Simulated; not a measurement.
## H on Al(111): change of the work function

Wanted: Δφ(θ) for H/Al(111), starting from the hcp site.

Program: an electronic-structure code. Level of theory: plane-wave DFT, PBE, built-in PAW, in the first sound run; inputs show where later runs differ. Results are calculated unless marked as measured.

### 1. The starting structure

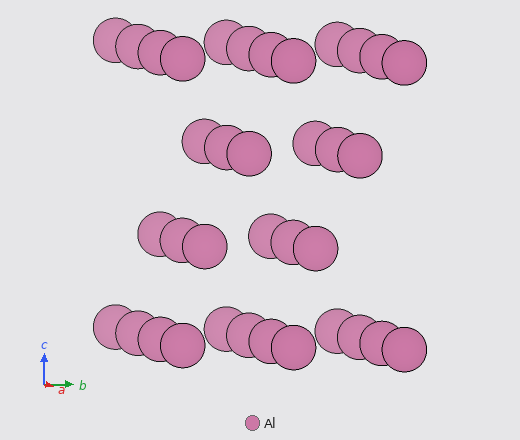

The cell as given, from the side, with the c axis up (aluminium pink). 3×2×1 cells are drawn. Some periodic images of atoms are drawn too.

The cell holds 4 atoms: 4 Al. Its edges and angles: a = 2.864 Å, b = 2.864 Å, c = 25.015 Å, α = 90.0°, β = 90.0°, γ = 60.0°. Vacuum lies along c.

### 2. The clean slab

The bare slab comes first, as the zero from which every change is counted. The two lowest layers are held at bulk places and the upper ones relax. The dipole correction removes the false field that a one-sided slab makes across the periodic vacuum, so each face gets a flat vacuum level of its own.

Input file input.yaml:

```yaml
crystal:
  lattice:
    - [2.8637824638, 0.0, 0.0]
    - [1.4318912319, 2.4801083646, 0.0]
    - [0.0, 0.0, 25.0148057707]
  atoms:
    - { symbol: Al, position: [0.0, 0.0, 0.3597869231] }
    - { symbol: Al, position: [0.3333333333, 0.3333333333, 0.4532623077] }
    - { symbol: Al, position: [0.6666666667, 0.6666666667, 0.5467376923] }
    - { symbol: Al, position: [0.0, 0.0, 0.6402130769] }
kpoints:
  mp_grid: { grid: [12, 12, 1] }
hamiltonian:
  xc: pbe
scf:
  occupations: { method: fermi_dirac, width: 0.1 }
  convergence: { dr2_threshold: 1.0e-08 }
efield:
  axis: 3
  dipole_correction: true
  ramp_position: 0.97
  ramp_width: 0.06
relax:
  f_tol: 0.02
  max_steps: 60
  constraints: [{ sites: [0, 1] }]
output:
  write_potential: true
  write_density: true
  volumetric_format: npy
```

Run with:

```console
dft run input.yaml --threads 4 --pin off --max-ram 6144MiB --backend cpu --events-out ev --progress --plain --runs-dir out
```

Numbers of over 12 decimals in the logs are rounded to 6 here.

What it wrote:

```text
Engine: dft, x86_64-unknown-linux-gnu
Pseudopotentials: kind: paw
Pseudopotential: Al, paw, valence charge 3, recommended cutoff 420 eV (normal), Al.paw
Functional definition: PBE
  parameter kappa = 0.804
  parameter beta = 0.066725
  exchange = pbe_x(kappa = kappa, mu = beta*pi^2/3)
  correlation = pbe_c(beta = beta)
Crystal: 4 atoms, lattice volume = 177.667 Å³
Basis set: ecut = 420 eV, 3467 PW (Γ), exchange–correlation on 40×40×360 points (8 copies of the dense FFT grid, shifted against one another)
Bands: 10, of which v1, the nominal top of the filled ones, is band 6 counted from 1 (5 counted from 0)
Symmetry: 6 space group operations
k-points: 19 of 144 (time reversal used)
Non-local potential: Al, projectors of the file, l = 0: 2, l = 1: 2, l = 2: 1
PAW form: soft (Blöchl's): semilocal exchange-correlation on the pseudo side does not see the compensation charge
PAW one-centre angular grid: Al, 110 points (default); XC on 64 Gauss nodes
Initial density: superposition of atomic densities (neutral atoms: chi_scale 0, normalization atom), corrected by the library's trained network
Initial wavefunctions: pseudopotential atomic-orbital guess
Functional: x = pbe(κ = 0.804, μ = 0.219515), c = pbe(β = 0.066725)
SCF iter   1: F=—  HF=-2149.281065 eV  |F-HF|=—  |Δ(HF+E_count)|=         —  Δρ=1.37e-3  dr2=4.13e-2  ethr=1.77e-3  p=0.000 e·Å  D=3.75e-14 V/Å  ΔV_dip=-0.00 eV  dr2_dipole=1.23e-6  V_vac-E_F(+/−)=3.96/3.96 eV  ⟨swp⟩=8.2  Hψ=1709  notcnv=0
efield: sawtooth ramp at fractional position 0.9700 (set: `efield.ramp_position`, or a place that a band, a saddle search or an elastic batch's reference lends), width 0.0600; the density the first Hamiltonian is built on has a dipole p = 0.000 e·Å; the dipole correction subtracts the counter field D = 3.75e-14 V/Å, which shifts the + side's vacuum level by -0.00 eV against the − side's; the planar-averaged density in the ramp window peaks in size at 6.8e-6 e/Å³
preconditioner: auto → LDOS  [metal: Δε(μ)=0.035 eV  Ē_g=6.481 eV  σ=0.100 eV  W_gap=0.09  n_scr=12 (ndim 8)  ℏωp=9.7 eV  f_vac=0.517  D(μ)=1.93/eV (n_scr^D=10)  β→1.0]
SCF iter   2: F=—  HF=-2149.278663 eV  |F-HF|=—  |Δ(HF+E_count)|=   2.40e-3  Δρ=4.15e-4  dr2=5.50e-4  ethr=3.44e-4  p=-0.000 e·Å  D=-2.16e-5 V/Å  ΔV_dip=0.00 eV  dr2_dipole=9.76e-7  V_vac-E_F(+/−)=4.05/4.05 eV  ⟨swp⟩=1.4  Hψ=364  notcnv=0
SCF iter   3: F=—  HF=-2149.278780 eV  |F-HF|=—  |Δ(HF+E_count)|=   1.18e-4  Δρ=1.46e-4  dr2=1.74e-4  ethr=4.59e-6  p=-0.000 e·Å  D=-1.14e-5 V/Å  ΔV_dip=0.00 eV  dr2_dipole=2.69e-9  V_vac-E_F(+/−)=4.05/4.05 eV  ⟨swp⟩=2.3  Hψ=349  notcnv=0
SCF iter   4: F=—  HF=-2149.278776 eV  |F-HF|=—  |Δ(HF+E_count)|=   4.76e-6  Δρ=2.72e-5  dr2=6.01e-6  ethr=1.45e-6  p=-0.000 e·Å  D=-4.98e-6 V/Å  ΔV_dip=0.00 eV  dr2_dipole=2.17e-9  V_vac-E_F(+/−)=4.05/4.05 eV  ⟨swp⟩=2.6  Hψ=311  notcnv=0
SCF iter   5: F=—  HF=-2149.278723 eV  |F-HF|=—  |Δ(HF+E_count)|=   5.31e-5  Δρ=8.22e-6  dr2=2.22e-7  ethr=5.01e-8  p=-0.000 e·Å  D=-2.03e-6 V/Å  ΔV_dip=0.00 eV  dr2_dipole=6.68e-11  V_vac-E_F(+/−)=4.05/4.05 eV  ⟨swp⟩=2.3  Hψ=315  notcnv=0
SCF iter   6: F=—  HF=-2149.278723 eV  |F-HF|=—  |Δ(HF+E_count)|=   3.20e-7  Δρ=1.90e-6  dr2=2.67e-8  ethr=1.85e-9  p=-0.000 e·Å  D=-6.74e-7 V/Å  ΔV_dip=0.00 eV  dr2_dipole=2.03e-14  V_vac-E_F(+/−)=4.05/4.05 eV  ⟨swp⟩=2.4  Hψ=314  notcnv=0
SCF iter   7: F=-2149.278723 eV  HF=-2149.278723 eV  |F-HF|=4.12e-9  |Δ(HF+E_count)|=   1.70e-8  Δρ=3.92e-7  dr2=9.38e-10  ethr=8.33e-11  p=-0.000 e·Å  D=-6.17e-8 V/Å  ΔV_dip=0.00 eV  dr2_dipole=1.14e-14  V_vac-E_F(+/−)=4.05/4.05 eV  ⟨swp⟩=9.1  Hψ=1233  notcnv=0
SCF 1 converged in 7 iterations: F = -2149.278723 eV  dr2 = 9.38e-10
  greatest PAW one-centre occupation: 0.462 electrons in one spin orbital (limit 2), on the Al atom at site 0 (counted from 0), in its partial waves of l = 0
relax step   1: F+E_penalty+E_count = -2149.27872285 eV  Δ(F+E_penalty+E_count) = +0.000e0 eV  max|allowed force component| = 1.320e-1 eV/Å  Δτ_max = 0.0000 Å  (7 SCF iters, accepted)
Initial density: handed on by an earlier stage of this run
Initial wavefunctions: those handed on with the density
iter 1 solved again at ethr=3.27e-4 eV; its pass at ethr=3.10e-3 eV (dr2=3.92e-2 eV) is discarded
SCF iter   1: F=—  HF=-2149.285073 eV  |F-HF|=—  |Δ(HF+E_count)|=         —  Δρ=1.34e-3  dr2=3.83e-2  ethr=3.27e-4  p=-0.000 e·Å  D=-6.39e-8 V/Å  ΔV_dip=0.00 eV  dr2_dipole=4.72e-3  V_vac-E_F(+/−)=4.05/4.05 eV  ⟨swp⟩=1.2  Hψ=1170  notcnv=0
efield: sawtooth ramp at fractional position 0.9700 (set: `efield.ramp_position`, or a place that a band, a saddle search or an elastic batch's reference lends), width 0.0600; the density the first Hamiltonian is built on has a dipole p = -0.000 e·Å; the dipole correction subtracts the counter field D = -6.39e-8 V/Å, which shifts the + side's vacuum level by +0.00 eV against the − side's; the planar-averaged density in the ramp window peaks in size at 1.7e-7 e/Å³
preconditioner: auto → LDOS  [metal: Δε(μ)=0.063 eV  Ē_g=6.503 eV  σ=0.100 eV  W_gap=0.15  n_scr=12 (ndim 8)  ℏωp=9.7 eV  f_vac=0.521  D(μ)=1.95/eV (n_scr^D=10)  β→1.0]
SCF iter   2: F=—  HF=-2149.281981 eV  |F-HF|=—  |Δ(HF+E_count)|=   3.09e-3  Δρ=4.25e-4  dr2=1.25e-3  ethr=3.19e-4  p=0.000 e·Å  D=1.76e-7 V/Å  ΔV_dip=-0.00 eV  dr2_dipole=2.59e-4  V_vac-E_F(+/−)=4.03/4.03 eV  ⟨swp⟩=2.1  Hψ=258  notcnv=0
SCF iter   3: F=—  HF=-2149.281850 eV  |F-HF|=—  |Δ(HF+E_count)|=   1.31e-4  Δρ=1.92e-4  dr2=2.96e-4  ethr=1.04e-5  p=0.000 e·Å  D=6.48e-5 V/Å  ΔV_dip=-0.00 eV  dr2_dipole=1.61e-6  V_vac-E_F(+/−)=4.02/4.02 eV  ⟨swp⟩=2.4  Hψ=337  notcnv=0
SCF iter   4: F=—  HF=-2149.281822 eV  |F-HF|=—  |Δ(HF+E_count)|=   2.76e-5  Δρ=2.12e-5  dr2=3.32e-6  ethr=2.46e-6  p=0.000 e·Å  D=8.41e-5 V/Å  ΔV_dip=-0.00 eV  dr2_dipole=8.89e-8  V_vac-E_F(+/−)=4.02/4.02 eV  ⟨swp⟩=2.3  Hψ=272  notcnv=0
SCF iter   5: F=—  HF=-2149.281817 eV  |F-HF|=—  |Δ(HF+E_count)|=   5.77e-6  Δρ=7.09e-6  dr2=1.96e-7  ethr=2.77e-8  p=0.000 e·Å  D=7.28e-5 V/Å  ΔV_dip=-0.00 eV  dr2_dipole=1.98e-8  V_vac-E_F(+/−)=4.02/4.02 eV  ⟨swp⟩=2.4  Hψ=343  notcnv=0
SCF iter   6: F=—  HF=-2149.281817 eV  |F-HF|=—  |Δ(HF+E_count)|=   1.41e-7  Δρ=1.36e-6  dr2=1.12e-8  ethr=1.64e-9  p=0.000 e·Å  D=6.54e-5 V/Å  ΔV_dip=-0.00 eV  dr2_dipole=2.19e-11  V_vac-E_F(+/−)=4.02/4.02 eV  ⟨swp⟩=2.5  Hψ=297  notcnv=0
SCF iter   7: F=-2149.281817 eV  HF=-2149.281817 eV  |F-HF|=2.25e-9  |Δ(HF+E_count)|=   5.29e-9  Δρ=3.44e-7  dr2=9.07e-10  ethr=8.33e-11  p=0.000 e·Å  D=6.31e-5 V/Å  ΔV_dip=-0.00 eV  dr2_dipole=2.76e-13  V_vac-E_F(+/−)=4.02/4.02 eV  ⟨swp⟩=9.1  Hψ=1237  notcnv=0
SCF 2 converged in 7 iterations: F = -2149.281817 eV  dr2 = 9.07e-10
  greatest PAW one-centre occupation: 0.463 electrons in one spin orbital (limit 2), on the Al atom at site 3 (counted from 0), in its partial waves of l = 0
relax step   2: F+E_penalty+E_count = -2149.28181683 eV  Δ(F+E_penalty+E_count) = -3.094e-3 eV  max|allowed force component| = 5.697e-2 eV/Å  Δτ_max = 0.0619 Å  (7 SCF iters, accepted)
SCF iter   1: F=—  HF=-2149.282213 eV  |F-HF|=—  |Δ(HF+E_count)|=         —  Δρ=2.15e-4  dr2=1.06e-3  ethr=4.10e-5  p=0.000 e·Å  D=6.31e-5 V/Å  ΔV_dip=-0.00 eV  dr2_dipole=1.83e-4  V_vac-E_F(+/−)=4.02/4.02 eV  ⟨swp⟩=2.3  Hψ=665  notcnv=0
efield: sawtooth ramp at fractional position 0.9700 (set: `efield.ramp_position`, or a place that a band, a saddle search or an elastic batch's reference lends), width 0.0600; the density the first Hamiltonian is built on has a dipole p = 0.000 e·Å; the dipole correction subtracts the counter field D = 6.31e-5 V/Å, which shifts the + side's vacuum level by -0.00 eV against the − side's; the planar-averaged density in the ramp window peaks in size at 5.2e-8 e/Å³
preconditioner: auto → LDOS  [metal: Δε(μ)=0.068 eV  Ē_g=6.492 eV  σ=0.100 eV  W_gap=0.16  n_scr=12 (ndim 8)  ℏωp=9.7 eV  f_vac=0.520  D(μ)=1.91/eV (n_scr^D=10)  β→1.0]
SCF iter   2: F=—  HF=-2149.282108 eV  |F-HF|=—  |Δ(HF+E_count)|=   1.04e-4  Δρ=1.28e-4  dr2=8.40e-5  ethr=8.83e-6  p=0.000 e·Å  D=7.97e-5 V/Å  ΔV_dip=-0.00 eV  dr2_dipole=8.17e-7  V_vac-E_F(+/−)=4.02/4.02 eV  ⟨swp⟩=1.6  Hψ=363  notcnv=0
SCF iter   3: F=—  HF=-2149.282096 eV  |F-HF|=—  |Δ(HF+E_count)|=   1.18e-5  Δρ=2.29e-5  dr2=9.96e-6  ethr=7.00e-7  p=-0.000 e·Å  D=-1.38e-5 V/Å  ΔV_dip=0.00 eV  dr2_dipole=1.95e-6  V_vac-E_F(+/−)=4.02/4.02 eV  ⟨swp⟩=2.7  Hψ=381  notcnv=0
SCF iter   4: F=—  HF=-2149.282096 eV  |F-HF|=—  |Δ(HF+E_count)|=   2.74e-7  Δρ=5.61e-6  dr2=6.74e-7  ethr=8.30e-8  p=-0.000 e·Å  D=-3.55e-5 V/Å  ΔV_dip=0.00 eV  dr2_dipole=1.18e-7  V_vac-E_F(+/−)=4.02/4.02 eV  ⟨swp⟩=1.4  Hψ=224  notcnv=0
SCF iter   5: F=-2149.282096 eV  HF=-2149.282096 eV  |F-HF|=7.78e-9  |Δ(HF+E_count)|=   4.75e-8  Δρ=9.72e-7  dr2=3.57e-9  ethr=8.33e-11  p=-0.000 e·Å  D=-4.17e-5 V/Å  ΔV_dip=0.00 eV  dr2_dipole=4.91e-10  V_vac-E_F(+/−)=4.02/4.02 eV  ⟨swp⟩=8.5  Hψ=1456  notcnv=0
SCF 3 converged in 5 iterations: F = -2149.282096 eV  dr2 = 3.57e-9
  greatest PAW one-centre occupation: 0.463 electrons in one spin orbital (limit 2), on the Al atom at site 0 (counted from 0), in its partial waves of l = 0
relax step   3: F+E_penalty+E_count = -2149.28209604 eV  Δ(F+E_penalty+E_count) = -2.792e-4 eV  max|allowed force component| = 2.389e-3 eV/Å  Δτ_max = 0.0093 Å  (5 SCF iters, accepted)
NSCF: frozen V_eff on 19 k-points
the band table was solved once a step of the walk had ended and its energy, with any forces and stress, was formed, with the checks that follow a solve (2035 applications of the Hamiltonian). They found nothing against the state; the energy, forces and stress were not computed again (output.eigenvalues in the input reference)
WARN: The input density's exchange-correlation potential varies sharply where the density is thin. Do not read a vacuum level from v_tot or v_xc, or from such a field of the output density. On a cell that repeats whose density bears no net charge and no dipole along the vacuum's axis use v_es (v_loc + v_h of the components); under efield.dipole_correction with no amplitude use v_es + v_field, which holds any external [...]
SCF converged after 5 iterations
Free energy (F): -2149.282096 eV
Harris-Foulkes:  -2149.282096 eV  (|F-HF|=7.78e-9)
Internal energy: -2149.219587 eV  (E = F + TS)
E sigma→0 (E₀):  -2149.250841 eV
Entropy (-TS):   -0.062509 eV (-15.627 meV/atom)
Fermi energy:    0.479266 eV
Dipole field:    D = -0.000073 V/Å  (p = -0.000072 e·Å, saw-weighted, corrected)
Work function:   Φ+ = 4.0205 eV   Φ− = 4.0187 eV
Levels:          The Fermi level and band energies are counted from a zero that moves with the ramp; work functions are not
--- Per-component energies (eV) ---
  E_band       = -44.413710
  E_kinetic    = 87.546439
  E_local      = -3014.590142  (includes V_loc(G=0)·N_el)
  E_nonlocal   = 41.703702
  E_hartree    = 1484.218600
  E_xc         = -156.809171
  E_vxc        = -112.957825  (∫ρ·V_xc dr)
  E_paw        = -1869.225999  (= ΣΔE_a)
  E_vpaw       = -14.554873  (= ΣTr[D̂ρ^β])
  E_aug_tail   = -0.000009  (compensation charges beyond the density's cutoff)
  E_efield     = 0.000000  (sawtooth field / dipole correction)
  E_vefield    = -0.000024  (∫n·V_field dr)
  E_ewald      = 1277.936993
  E_smearing   = -0.062509  (= −TS)
  E_closure    = -0.000000  (closes the sum)
  Σ components = -2149.282096   (vs F -2149.282096, Δ=0.00e0)
--- Forces (eV/Å), atoms counted from 1 ---
  atom   1  Al     0.00000000     0.00000000     0.01001901
  atom   2  Al     0.00000000     0.00000000    -0.01099811
  atom   3  Al    -0.00000000    -0.00000000    -0.00139944
  atom   4  Al     0.00000000    -0.00000000     0.00238928
  max |Σ_I F_I| component: 1.07e-5 eV/Å
--- Band table (eV; the first three rows and the last of 19) ---
  k-point 0: bands = ["-10.3221", "-9.2285", "-7.6200", "-5.3461", "-2.8883", "0.0394", "2.5925", "4.0136", "4.4355", "5.4494"]
  k-point 1: bands = ["-10.1555", "-9.0628", "-7.4556", "-5.1818", "-2.7320", "0.1950", "2.7478", "4.1769", "4.6017", "5.6108"]
  k-point 2: bands = ["-9.6568", "-8.5668", "-6.9634", "-4.6912", "-2.2635", "0.6555", "3.1920", "4.6420", "5.0801", "5.6506"]
  k-point 18: bands = ["-2.6054", "-2.5276", "-2.5272", "-1.6010", "-1.5972", "-1.4746", "-0.1635", "-0.1632", "0.8321", "2.3628"]
--- Relaxed structure (3 steps of the walk, 3 accepted, 0 SCFs on fresh bases) ---
  F+E_penalty+E_count = -2149.28209604 eV   max|allowed force component| = 2.389e-3 eV/Å
  atoms:
    - { symbol: Al, position: [0.0, 0.0, 0.3597869231] }
    - { symbol: Al, position: [0.333333, 0.333333, 0.453262] }
    - { symbol: Al, position: [0.666667, 0.666667, 0.544636] }
    - { symbol: Al, position: [0, 0, 0.637923] }
```

Run time: 1.6 s. Hardware: 4 threads of Intel Xeon 6975P-C (Granite Rapids), shared host; peak memory 0.46 GiB; 5.6 s of CPU time.

The steps of the relaxation:

| step | energy less that of the first step (eV) | largest force component (eV/Å) |
| --- | --- | --- |
| 1 | 0.0000 | 0.1320 |
| 2 | -0.0031 | 0.0570 |
| 3 | -0.0034 | 0.0024 |

The run keeps the 6 symmetry operations that it works with, so distortions that break them were not tested.

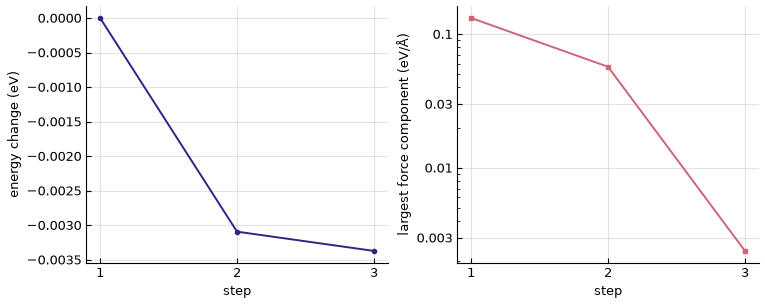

Energy and largest force along the relaxation.

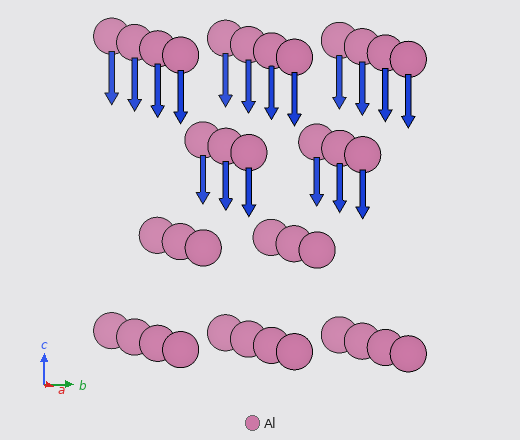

Displacements in the relaxation, exaggerated; the longest in the cell stands for 0.06 Å. 3×2×1 cells are drawn. Some periodic images of atoms are drawn too.

The atoms that moved most (Å):

| atom | dx | dy | dz | length |
| --- | --- | --- | --- | --- |
| Al4 | 0.000 | 0.000 | -0.057 | 0.057 |
| Al3 | 0.000 | 0.000 | -0.053 | 0.053 |

This step gave:

```yaml
energy_at_zero_smearing: -2149.2508 eV
work_function_upper_face: 4.021 eV
dipole_along_the_normal: -7.20e-5 e·Å
```

Running mean over 2.338 Å of the planar mean; the ramp of the sawtooth is left out. Electron's electrostatic potential energy less the Fermi level against z:

| z (Å) | electron's electrostatic potential energy less the Fermi level (eV) |
| --- | --- |
| 4 | 4.02 |
| 6 | 3.92 |
| 8 | -1.37 |
| 10 | -4.58 |
| 12 | -4.78 |
| 14 | -4.62 |
| 16 | -4.37 |
| 18 | 3.02 |
| 20 | 4.01 |

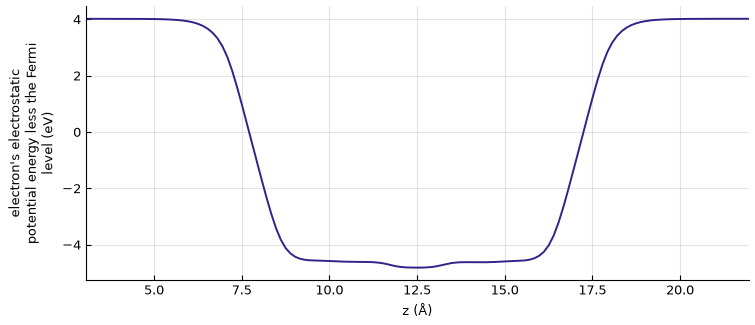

Electron's electrostatic potential energy less the Fermi level, plotted against z.

The relaxation took 3 steps and lowered the energy by 0.0034 eV; the largest force on the free atoms ends at 0.0024 eV/Å.

The work function of the upper face is 4.02 eV.

(Part 1 of 5 ends here.)

[Logs are printed without paths, hosts, clocks, repeated set-up lines and the standing remarks that a program may print on its own settings, such as how far it seeks lower states.]

[Hosts, paths, dates, database ids (printed as entryN), source tags and the programs' standing remarks are cut or masked in the printed files.]

[Maps of the electrostatic potential energy from the program leave out the sawtooth potential of an applied field or a dipole correction, so their vacuum need not be flat; planar profiles and work functions include it.]
